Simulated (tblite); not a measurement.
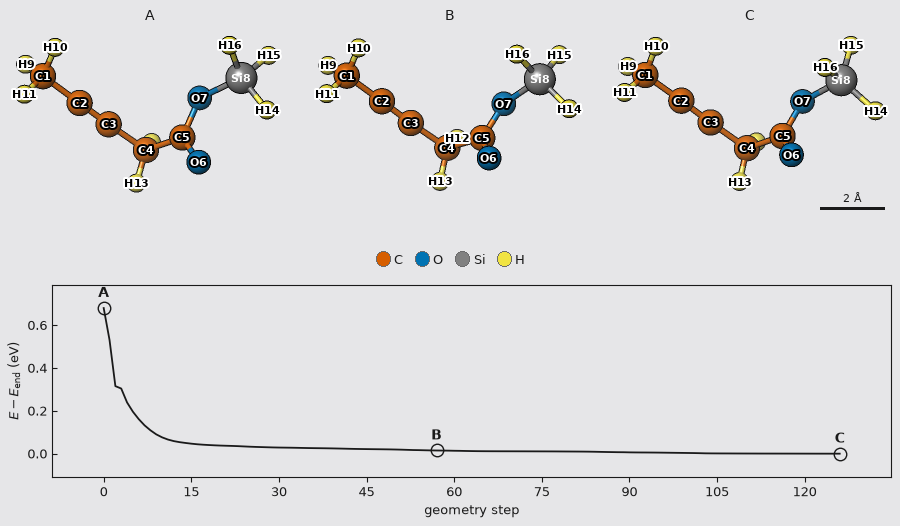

Frames of a relaxation of C$_{5}$H$_{8}$O$_{2}$Si, marked on the history of the run. The picture is a ball-and-stick view, seen at a tilt.

Theory: GFN2-xTB geometry optimisation, gas phase in tblite. 

Describe the path.

The energy falls by 0.680 eV in 126 geometry steps. H16 moves most after the best rigid fit: 0.76 Å. Largest moves by element: H 0.76 Å, O 0.46 Å, C 0.19 Å, Si 0.10 Å. Among the contacts that change: C5–O6 1.274 → 1.201 Å, O7–Si8 1.713 → 1.663 Å, C5–O7 1.372 → 1.324 Å, C1–H10 1.136 → 1.090 Å. Among the angles between lasting bonds that change: H15–Si8–H16 104.1° → 114.3°, O7–Si8–H15 106.9° → 97.5°, C4–C5–O7 120.8° → 112.8°. Among other motions, groups turn about O7–Si8 by about 45°. The run took 2.5 s on 1 thread of Intel(R) Xeon(R) Processor @ 2.50GHz, on a shared host. From step 0 to 57: H16 moves most (0.49 Å), energy −0.665 eV. From step 57 to 126: H16 moves most (0.58 Å), energy −0.015 eV.
